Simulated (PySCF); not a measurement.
# [CH3]− (SMILES [CH3-]): levels of theory compared

Aim: a comparison of 6 runs (HF/STO-3G, HF/3-21G, B3LYP/6-31G*, B2PLYP/cc-pVTZ, SCS-MP2/cc-pVTZ, CCSDT/cc-pVTZ) of [CH3]−. The job is set up through a Python script.

The calculation is run with PySCF 2.14.0.

3 further runs of the same task are left out: 3 set aside as unsound or not needed.

### 1 Starting point

The species is [CH3]− (4 atoms), meant as a singlet with charge -1. As SMILES, `[CH3-]`. The C1–H3 distance was set to 2.444 Å, away from the relaxed value. At this shape a bond of the SMILES string is far longer than usual.

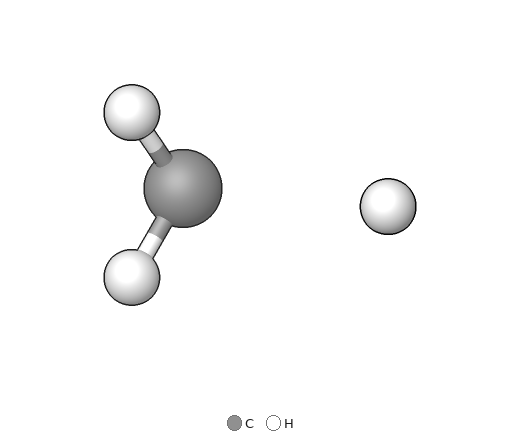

The structure, seen from a chosen angle (carbon grey, hydrogen white).

### 2 A single-point energy at HF/STO-3G (run 1)

input.py

```python
from pyscf import gto

mol = gto.M(
    atom='''
C      0.617976    -0.212774     1.352043
H      0.898876     0.842596     1.556083
H     -0.783290    -0.107350    -0.647820
H      1.559416    -0.694984     1.012173
''',
    basis='sto-3g',
    max_memory=1860,
    charge=-1,
    verbose=3,
)

calc0 = mol.RHF()
calc0.conv_tol = 1e-10
calc0.kernel()
if not calc0.converged:
    calc0 = calc0.newton().run(calc0.mo_coeff, calc0.mo_occ)

e_tot = calc0.e_tot
print('Final energy', e_tot)
```

The run is started by

```sh
$ OMP_NUM_THREADS=1 python input.py
```

Standard output:

```text
converged SCF energy = -38.6034710004636
Final energy -38.603471000463635
```

Run time: 0.54 s. Hardware: 1 thread of Arm Neoverse V2, shared host; peak memory 0.12 GiB.

### 3 A single-point energy at HF/3-21G (run 2)

run.py

```python
from pyscf import gto, scf

molecule = gto.Mole()
molecule.atom = [
    ('C', (0.617976, -0.212774, 1.352043)),
    ('H', (0.898876, 0.842596, 1.556083)),
    ('H', (-0.783290, -0.107350, -0.647820)),
    ('H', (1.559416, -0.694984, 1.012173)),
]
molecule.spin = 0
molecule.charge = -1
molecule.verbose = 4
molecule.basis = '3-21g'
molecule.max_memory = 1860
molecule.build()

mf = scf.RHF(molecule)
mf.conv_tol = 1e-10
mf.kernel()
if not mf.converged:
    mf = mf.newton().run(mf.mo_coeff, mf.mo_occ)

energy = mf.e_tot
print(f'total energy: {energy:.8f} hartree')
```

The run is started by

```sh
$ OMP_NUM_THREADS=1 python run.py
```

Standard output:

```text
PySCF version 2.14.0

[... 58 lines left out ...]
converged SCF energy = -39.1055461913945
total energy: -39.10554619 hartree
```

Run time: 0.5 s. Hardware: 1 thread of Arm Neoverse V2, shared host; peak memory 0.099 GiB.

Runs 3 to 5 aren't shown in full; the table further down has their settings and results.

### 4 A single-point energy at CCSDT/cc-pVTZ (run 6)

run.py

```python
from pyscf import gto, scf, cc

molecule = gto.M(
    atom='''
C        0.617976      -0.212774       1.352043
H        0.898876       0.842596       1.556083
H       -0.783290      -0.107350      -0.647820
H        1.559416      -0.694984       1.012173
''',
    max_memory=1860,
    charge=-1,
    spin=0,
    verbose=3,
    basis='cc-pvtz',
)

mf = scf.RHF(molecule)
mf.conv_tol = 1e-10
mf.kernel()
if not mf.converged:
    mf = mf.newton().run(mf.mo_coeff, mf.mo_occ)

mycc = cc.CCSDT(mf, frozen=1)
mycc.kernel()
energy = mycc.e_tot
print('Final energy', energy)
```

The run is started by

```sh
$ OMP_NUM_THREADS=1 python run.py
```

Standard output:

```text
converged SCF energy = -39.3868678930725
_make_eris_incore_RCCSDT

WARN: A large `blksize` is being used, which may cause large memory consumption
      for storing contraction intermediates. If memory is sufficient, consider using
      `pyscf.cc.rccsdt_highm.RCCSDT` instead.

WARN: A large `blksize_oovv` is being used, which may cause large memory consumption
      for storing contraction intermediates. If memory is sufficient, consider using
      `pyscf.cc.rccsdt_highm.RCCSDT` instead.

WARN: A large `blksize_oooo` is being used, which may cause large memory consumption
      for storing contraction intermediates. If memory is sufficient, consider using
      `pyscf.cc.rccsdt_highm.RCCSDT` instead.

RCCSDT converged
E(RCCSDT) = -39.61947080842693   E_corr = -0.2326029153544308
E_corr(same-spin) = -0.0329007481713599
E_corr(oppo-spin) = -0.199702167183071
Final energy -39.61947080842693
```

It took 7 min on 1 thread of Arm Neoverse V2, shared host; peak memory 1.9 GiB.

### 5 All runs side by side

| run | level | integration grid | frozen core orbitals | energy (Eh) | HOMO energy (eV) | LUMO energy (eV) | HOMO–LUMO gap (eV) | wall time |
| --- | --- | --- | --- | --- | --- | --- | --- | --- |
| 1 | HF/STO-3G | – | – | -38.603471 | 4.51 | 14.19 | 9.68 | 0.54 s |
| 2 | HF/3-21G | – | – | -39.105546 | -0.32 | 9.44 | 9.76 | 0.5 s |
| 3 | B3LYP/6-31G* (spherical functions) | 5 | – | -39.671658 | 1.96 | 5.10 | 3.14 | 1.6 s |
| 4 | B2PLYP/cc-pVTZ | 5 | 1 | -39.663973 | -0.15 | 5.41 | 5.56 | 4.5 s |
| 5 | SCS-MP2/cc-pVTZ | – | 1 | -39.582326 | -1.39 | 7.67 | 9.06 | 0.92 s |
| 6 | CCSDT/cc-pVTZ | – | 1 | -39.619471 | -1.39 | 7.67 | 9.06 | 7 min |

### 6 Outcome

| quantity | value |
| --- | --- |
| run 6: total energy | -39.61947 Eh |
| run 6: HOMO energy (Hartree–Fock orbitals) | -1.39 eV |
| run 6: LUMO energy (Hartree–Fock orbitals) | 7.67 eV |
| run 6: HOMO–LUMO gap (to an unbound level, set by the basis) | 9.06 eV |
| run 6: correlation energy (1 core orbital frozen) | -232.6 mEh |
| run 6: T1 diagnostic | 0.075 |

Over runs 1, 2, 3, 4 the HOMO–LUMO gap runs from 3.14 eV (B3LYP/6-31G*) to 9.76 eV (HF/3-21G). The two ends differ in method and basis. The empty levels of an anion lie above zero and hang on the basis. Totals of different functionals can't be ranked against each other. In runs 1, 3 the HOMO lies above zero, so the outermost electron may be held by the basis alone. In run 1 the basis is minimal, so the values are rough. All runs together took 7.1 min, the longest 7 min.
